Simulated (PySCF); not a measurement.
# OsO4: NMR shieldings

What do calculations give for the NMR shieldings of OsO4 (`[O]=[Os](=[O])(=[O])=[O]`)?

Programs: PySCF 2.14.0, with routines of our own; each step states its level. All values are computed. Atoms count from 0.

3 further runs of the same task are left out: 3 for a basis unfit for spin-orbit shieldings.

## 1. The system as given

5 atoms, charge 0, multiplicity 1; geometry from: GFN2-xTB.

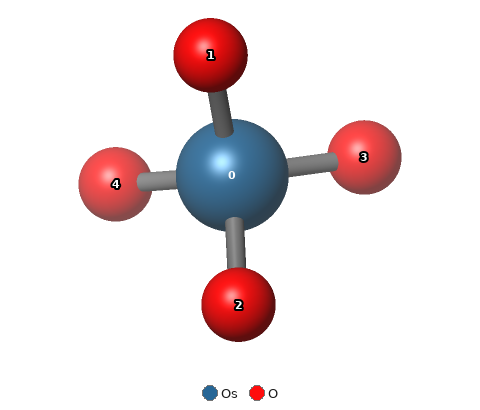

The starting geometry (osmium blue, oxygen red); sticks join atoms by distance alone.

## 2. NMR shieldings: PBE/x2c-SVPall-2c, spin-free

Job settings and geometry (Å):

```
{"job": {"xc": "PBE", "basis": "x2c-SVPall-2c", "rel": "sf", "kind": "hnmr"}, "charge": 0, "multiplicity": 1}
Os    -0.000110    -0.000030    -0.000090
O      0.010210    -0.017390     1.619170
O      1.523030     0.010080    -0.549290
O     -0.770270     1.325870    -0.520710
O     -0.762860    -1.318520    -0.549070
```

Method: PBE/x2c-SVPall-2c GIAO NMR shielding, spin-free X2C, Gaussian nuclei, gas phase.

Started as:

```
$ OMP_NUM_THREADS=1 python heavy_run.py task.json out
```

This one command runs all jobs of the session in turn.

Output:

```text
spin-free SCF
coarse grid: 29680 points
cycle   1  E = -17552.4417497317  dE =  3.625e+00  |g| = 3.913e+00  |ddm| = 3.469e+00
cycle   2  E = -17538.3099036699  dE =  1.413e+01  |g| = 1.010e+01  |ddm| = 1.555e+01
cycle   3  E = -17554.2308392652  dE = -1.592e+01  |g| = 2.734e+00  |ddm| = 1.251e+01
cycle   4  E = -17555.3556898179  dE = -1.125e+00  |g| = 7.512e-01  |ddm| = 1.334e+00
cycle   5  E = -17555.3698257066  dE = -1.414e-02  |g| = 6.058e-01  |ddm| = 4.729e-01
cycle   6  E = -17555.4145706979  dE = -4.474e-02  |g| = 3.555e-01  |ddm| = 4.900e-01
cycle   7  E = -17555.4368192303  dE = -2.225e-02  |g| = 5.987e-02  |ddm| = 2.100e-01
cycle   8  E = -17555.4367486288  dE =  7.060e-05  |g| = 5.737e-02  |ddm| = 5.946e-02
cycle   9  E = -17555.4373783136  dE = -6.297e-04  |g| = 1.063e-02  |ddm| = 4.366e-02
cycle  10  E = -17555.4373976283  dE = -1.931e-05  |g| = 2.070e-03  |ddm| = 6.519e-03
cycle  11  E = -17555.4373980738  dE = -4.455e-07  |g| = 1.302e-03  |ddm| = 1.780e-03
final grid: 60608 points
cycle  12  E = -17555.4608883901  dE =  8.788e-06  |g| = 6.823e-03  |ddm| = 5.403e-03
cycle  13  E = -17555.4606601961  dE =  2.282e-04  |g| = 3.468e-02  |ddm| = 2.733e-02
cycle  14  E = -17555.4608975514  dE = -2.374e-04  |g| = 2.919e-04  |ddm| = 2.286e-02
cycle  15  E = -17555.4608975655  dE = -1.404e-08  |g| = 4.183e-05  |ddm| = 1.940e-04
cycle  16  E = -17555.4608975649  dE =  5.457e-10  |g| = 6.435e-05  |ddm| = 6.161e-05
converged SCF energy = -17555.4608975649
check of the scalar solution
cycle   1  E = -17555.4608975649  dE = -1.756e+04  |FDS-SDF| = 6.435e-05
cycle   2  E = -17555.4608975456  dE =  1.935e-08  |FDS-SDF| = 3.208e-04
cycle   3  E = -17555.4608975657  dE = -2.010e-08  |FDS-SDF| = 1.536e-05
converged, E = -17555.4608975657

Field gradients (au) and densities at the nuclei (bohr^-3)
atom        Vxx        Vyy        Vzz        centre      nuclear mean
  0 Os    -0.1358    -0.5121     0.6479    1468748.919    1430295.473
  1 O     -0.1440    -0.1446     0.2886        287.452        287.451
  2 O     -0.1438    -0.1443     0.2881        287.452        287.451
  3 O     -0.1436    -0.1444     0.2880        287.452        287.451
  4 O     -0.1436    -0.1440     0.2876        287.452        287.451
without picture change
  0 Os                           0.4415                   3863494.805

Core orbital energies (eV)
atom   shell        mean    spread
  0 Os 1s       -73609.774   0.000
  0 Os 2s       -12822.753   0.000
  0 Os 3s        -2988.479   0.000
  0 Os 4s         -633.997   0.000
  0 Os 5s          -96.174   0.000
  0 Os 2p       -11210.640   0.245
  0 Os 3p        -2512.542   0.022
  0 Os 4p         -476.964   0.004
  0 Os 5p          -56.377   0.001
  0 Os 3d        -1960.078   0.002
  0 Os 4d         -276.657   0.003
  0 Os 4f          -56.369   0.055

Shielding tensors (ppm)
atom      isotropic    diamagn.    paramagn.     s11        s22        s33       span
  0 Os      -28.03     9248.14    -9276.17     -29.98     -27.58     -26.52       3.47
  1 O      -273.77      395.70     -669.47    -401.69    -210.02    -209.61     192.08
  2 O      -273.68      395.70     -669.38    -401.55    -209.98    -209.52     192.03
  3 O      -273.81      395.70     -669.51    -401.63    -209.99    -209.80     191.83
  4 O      -273.74      395.70     -669.45    -401.50    -209.91    -209.82     191.68
```

It took 9.8 s on 1 thread of Intel Xeon 6975P-C, shared host; peak memory 0.75 GiB.

## 3. NMR shieldings: PBE/x2c-SVPall-2c in water, spin-free

Job settings and geometry (Å):

```
{"job": {"xc": "PBE", "basis": "x2c-SVPall-2c", "rel": "sf", "solvent": "water", "kind": "hnmr"}, "charge": 0, "multiplicity": 1}
Os    -0.000110    -0.000030    -0.000090
O      0.010210    -0.017390     1.619170
O      1.523030     0.010080    -0.549290
O     -0.770270     1.325870    -0.520710
O     -0.762860    -1.318520    -0.549070
```

With the program's defaults for keys left out, this is: PBE/x2c-SVPall-2c GIAO NMR shielding, spin-free X2C, Gaussian nuclei, IEF-PCM water.

Output:

```text
spin-free SCF
coarse grid: 29680 points
cycle   1  E = -17552.5092976144  dE =  3.558e+00  |g| = 3.870e+00  |ddm| = 3.469e+00
cycle   2  E = -17539.5389973125  dE =  1.297e+01  |g| = 9.791e+00  |ddm| = 1.458e+01
cycle   3  E = -17554.3664452998  dE = -1.483e+01  |g| = 2.570e+00  |ddm| = 1.157e+01
cycle   4  E = -17555.3810966562  dE = -1.015e+00  |g| = 6.617e-01  |ddm| = 1.285e+00
cycle   5  E = -17555.4094267301  dE = -2.833e-02  |g| = 4.263e-01  |ddm| = 2.962e-01
cycle   6  E = -17555.4170462476  dE = -7.620e-03  |g| = 3.604e-01  |ddm| = 3.756e-01
cycle   7  E = -17555.4410721906  dE = -2.403e-02  |g| = 5.242e-02  |ddm| = 2.273e-01
cycle   8  E = -17555.4413709431  dE = -2.988e-04  |g| = 2.777e-02  |ddm| = 4.241e-02
cycle   9  E = -17555.4415029583  dE = -1.320e-04  |g| = 1.051e-02  |ddm| = 2.449e-02
cycle  10  E = -17555.4415235062  dE = -2.055e-05  |g| = 5.753e-04  |ddm| = 7.063e-03
cycle  11  E = -17555.4415235675  dE = -6.130e-08  |g| = 5.210e-05  |ddm| = 4.073e-04
final grid: 60608 points
cycle  12  E = -17555.4650224813  dE = -2.595e-08  |g| = 1.819e-04  |ddm| = 6.863e-04
cycle  13  E = -17555.4650223878  dE =  9.341e-08  |g| = 7.084e-04  |ddm| = 5.859e-04
cycle  14  E = -17555.4650224863  dE = -9.845e-08  |g| = 6.093e-05  |ddm| = 5.123e-04
cycle  15  E = -17555.4650224870  dE = -7.021e-10  |g| = 7.436e-06  |ddm| = 4.371e-05
converged SCF energy = -17555.4650224870
check of the scalar solution
cycle   1  E = -17555.4650224870  dE = -1.756e+04  |FDS-SDF| = 7.436e-06
cycle   2  E = -17555.4650224870  dE =  2.183e-11  |FDS-SDF| = 9.613e-06
converged, E = -17555.4650224870

Field gradients (au) and densities at the nuclei (bohr^-3)
atom        Vxx        Vyy        Vzz        centre      nuclear mean
  0 Os    -0.1357    -0.5125     0.6482    1468748.397    1430294.966
  1 O     -0.1493    -0.1498     0.2991        287.427        287.426
  2 O     -0.1489    -0.1497     0.2986        287.427        287.427
  3 O     -0.1489    -0.1497     0.2986        287.427        287.427
  4 O     -0.1488    -0.1493     0.2981        287.427        287.427
without picture change
  0 Os                           0.4419                   3863493.411

Core orbital energies (eV)
atom   shell        mean    spread
  0 Os 1s       -73609.572   0.000
  0 Os 2s       -12822.550   0.000
  0 Os 3s        -2988.274   0.000
  0 Os 4s         -633.790   0.000
  0 Os 5s          -95.956   0.000
  0 Os 2p       -11210.438   0.245
  0 Os 3p        -2512.336   0.022
  0 Os 4p         -476.755   0.004
  0 Os 5p          -56.152   0.001
  0 Os 3d        -1959.873   0.001
  0 Os 4d         -276.449   0.004
  0 Os 4f          -56.160   0.056

Shielding tensors (ppm)
atom      isotropic    diamagn.    paramagn.     s11        s22        s33       span
  0 Os      -19.18     9247.63    -9266.81     -21.19     -18.72     -17.63       3.56
  1 O      -273.35      396.22     -669.57    -398.15    -211.17    -210.72     187.43
  2 O      -273.34      396.22     -669.56    -398.09    -211.22    -210.71     187.38
  3 O      -273.50      396.22     -669.72    -398.22    -211.26    -211.01     187.21
  4 O      -273.45      396.22     -669.67    -398.10    -211.17    -211.07     187.04
```

Run time: 9.6 s. Hardware: 1 thread of Intel Xeon 6975P-C, shared host; peak memory 0.75 GiB.

## 4. NMR shieldings: PBE/x2c-SVPall-2c in dichloromethane, spin-free

Job settings and geometry (Å):

```
{"job": {"xc": "PBE", "basis": "x2c-SVPall-2c", "rel": "sf", "solvent": "dichloromethane", "kind": "hnmr"}, "charge": 0, "multiplicity": 1}
Os    -0.000110    -0.000030    -0.000090
O      0.010210    -0.017390     1.619170
O      1.523030     0.010080    -0.549290
O     -0.770270     1.325870    -0.520710
O     -0.762860    -1.318520    -0.549070
```

Level: PBE/x2c-SVPall-2c GIAO NMR shielding, spin-free X2C, Gaussian nuclei, IEF-PCM dichloromethane.

Output:

```text
spin-free SCF
coarse grid: 29680 points
cycle   1  E = -17552.4989628314  dE =  3.568e+00  |g| = 3.877e+00  |ddm| = 3.469e+00
cycle   2  E = -17539.3598095977  dE =  1.314e+01  |g| = 9.838e+00  |ddm| = 1.474e+01
cycle   3  E = -17554.3460634919  dE = -1.499e+01  |g| = 2.595e+00  |ddm| = 1.172e+01
cycle   4  E = -17555.3774945805  dE = -1.031e+00  |g| = 6.749e-01  |ddm| = 1.293e+00
cycle   5  E = -17555.4064040156  dE = -2.891e-02  |g| = 4.404e-01  |ddm| = 3.155e-01
cycle   6  E = -17555.4157513062  dE = -9.347e-03  |g| = 3.658e-01  |ddm| = 3.895e-01
cycle   7  E = -17555.4404162420  dE = -2.466e-02  |g| = 5.283e-02  |ddm| = 2.290e-01
cycle   8  E = -17555.4407398344  dE = -3.236e-04  |g| = 2.585e-02  |ddm| = 4.180e-02
cycle   9  E = -17555.4408463767  dE = -1.065e-04  |g| = 1.160e-02  |ddm| = 2.393e-02
cycle  10  E = -17555.4408716724  dE = -2.530e-05  |g| = 7.095e-04  |ddm| = 7.778e-03
cycle  11  E = -17555.4408717658  dE = -9.341e-08  |g| = 3.417e-05  |ddm| = 4.997e-04
final grid: 60608 points
cycle  12  E = -17555.4643707120  dE = -2.161e-08  |g| = 2.369e-04  |ddm| = 6.923e-04
cycle  13  E = -17555.4643705269  dE =  1.850e-07  |g| = 9.926e-04  |ddm| = 8.140e-04
cycle  14  E = -17555.4643707217  dE = -1.948e-07  |g| = 5.383e-05  |ddm| = 6.968e-04
cycle  15  E = -17555.4643707223  dE = -5.202e-10  |g| = 7.728e-06  |ddm| = 3.933e-05
converged SCF energy = -17555.4643707223
check of the scalar solution
cycle   1  E = -17555.4643707223  dE = -1.756e+04  |FDS-SDF| = 7.728e-06
cycle   2  E = -17555.4643707222  dE =  9.459e-11  |FDS-SDF| = 1.227e-05
converged, E = -17555.4643707222

Field gradients (au) and densities at the nuclei (bohr^-3)
atom        Vxx        Vyy        Vzz        centre      nuclear mean
  0 Os    -0.1358    -0.5124     0.6482    1468748.480    1430295.047
  1 O     -0.1484    -0.1490     0.2974        287.431        287.430
  2 O     -0.1481    -0.1488     0.2969        287.431        287.431
  3 O     -0.1481    -0.1488     0.2969        287.431        287.431
  4 O     -0.1479    -0.1485     0.2964        287.431        287.431
without picture change
  0 Os                           0.4418                   3863493.632

Core orbital energies (eV)
atom   shell        mean    spread
  0 Os 1s       -73609.597   0.000
  0 Os 2s       -12822.575   0.000
  0 Os 3s        -2988.299   0.000
  0 Os 4s         -633.815   0.000
  0 Os 5s          -95.983   0.000
  0 Os 2p       -11210.462   0.245
  0 Os 3p        -2512.362   0.022
  0 Os 4p         -476.781   0.004
  0 Os 5p          -56.180   0.001
  0 Os 3d        -1959.898   0.002
  0 Os 4d         -276.475   0.004
  0 Os 4f          -56.185   0.055

Shielding tensors (ppm)
atom      isotropic    diamagn.    paramagn.     s11        s22        s33       span
  0 Os      -20.54     9247.71    -9268.25     -22.55     -20.08     -18.99       3.55
  1 O      -273.42      396.14     -669.55    -398.70    -211.00    -210.55     188.16
  2 O      -273.40      396.14     -669.54    -398.63    -211.03    -210.53     188.10
  3 O      -273.56      396.14     -669.69    -398.76    -211.08    -210.83     187.93
  4 O      -273.50      396.14     -669.64    -398.64    -210.98    -210.87     187.77
```

It took 9.7 s on 1 thread of Intel Xeon 6975P-C, shared host; peak memory 0.77 GiB.

## 5. Shieldings side by side

| run | Os0 | O1 | O2 | O3 | O4 | time |
| --- | --- | --- | --- | --- | --- | --- |
| step 2, PBE/x2c-SVPall-2c, spin-free | -28.0 | -273.8 | -273.7 | -273.8 | -273.7 | 9.8 s |
| step 3, PBE/x2c-SVPall-2c in water, spin-free | -19.2 | -273.3 | -273.3 | -273.5 | -273.4 | 9.6 s |
| step 4, PBE/x2c-SVPall-2c in dichloromethane, spin-free | -20.5 | -273.4 | -273.4 | -273.6 | -273.5 | 9.7 s |

## 6. Summary of results

```
                                                            quantity                                                      value
                   shieldings (step 2, PBE/x2c-SVPall-2c, spin-free)  Os0 -28.0, O1 -273.8, O2 -273.7, O3 -273.8, O4 -273.7 ppm
          shieldings (step 3, PBE/x2c-SVPall-2c in water, spin-free)  Os0 -19.2, O1 -273.3, O2 -273.3, O3 -273.5, O4 -273.4 ppm
shieldings (step 4, PBE/x2c-SVPall-2c in dichloromethane, spin-free)  Os0 -20.5, O1 -273.4, O2 -273.4, O3 -273.6, O4 -273.5 ppm
```

Os0 moves most between the runs, by 9 ppm; the labels say what changes from run to run. No run holds spin-orbit coupling, which is large for shieldings at and beside heavy atoms. The geometry comes from tight binding, which is rough for metal atoms, and these values hang on it.
